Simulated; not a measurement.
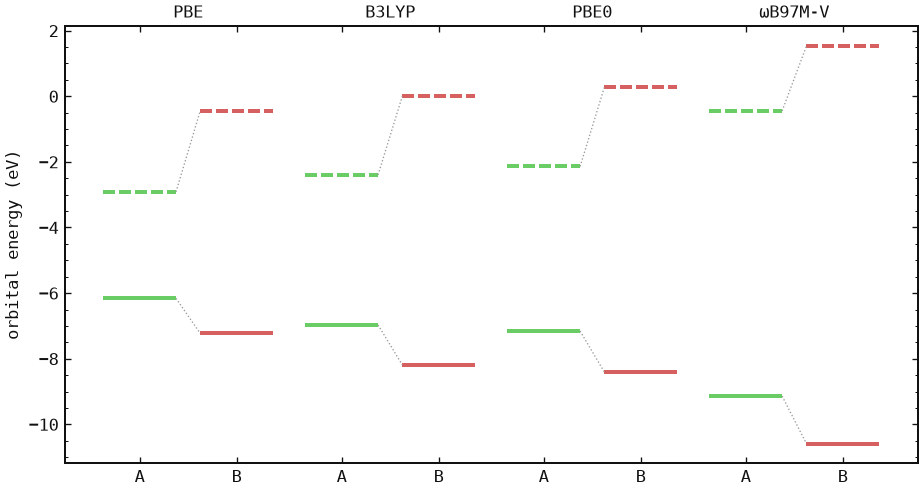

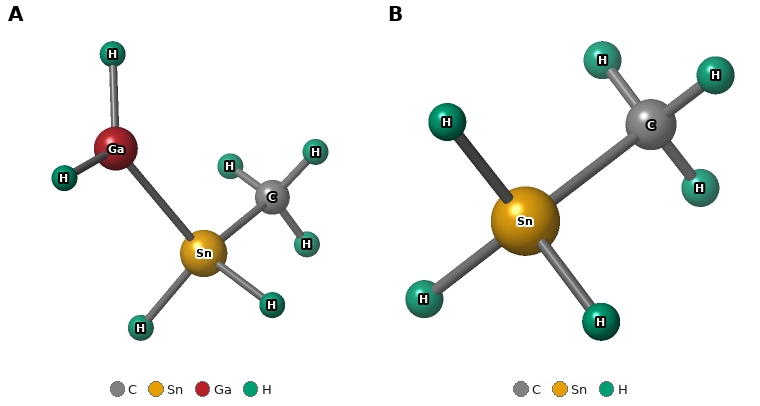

One change: A, CH₇GaSn (SMILES [CH3][SnH2][GaH2]), becomes B, CH₆Sn (SMILES [CH3][SnH3]). GaH₂ on Sn is replaced by H. HOMO (solid) and LUMO (dashed) computed in def2-TZVPP at PBE0-D4/def2-TZVP geometries, both minima by their frequencies, gas phase. Empty levels above zero depend strongly on the basis.

**What does the change do to HOMO and LUMO?**

PBE: the HOMO falls by 1.07 eV, the LUMO rises by 2.47 eV, and the separation goes from 3.25 to 6.79 eV. B3LYP: the HOMO falls by 1.22 eV, the LUMO rises by 2.40 eV, and the separation goes from 4.58 to 8.19 eV. PBE0: the HOMO falls by 1.25 eV, the LUMO rises by 2.41 eV, and the separation goes from 5.02 to 8.68 eV. ωB97M-V: the HOMO falls by 1.45 eV, the LUMO rises by 1.98 eV, and the separation goes from 8.69 to 12.12 eV.

**Do the functionals agree on the effect?**

They agree on the direction for both levels; the HOMO shift lies between −1.45 and −1.07 eV and the LUMO shift between 1.98 and 2.47 eV, while the separations themselves differ by up to 5.4 eV between functionals.

Note: core potentials past krypton; spin-orbit coupling is left out, and with Sn it can shift these values.
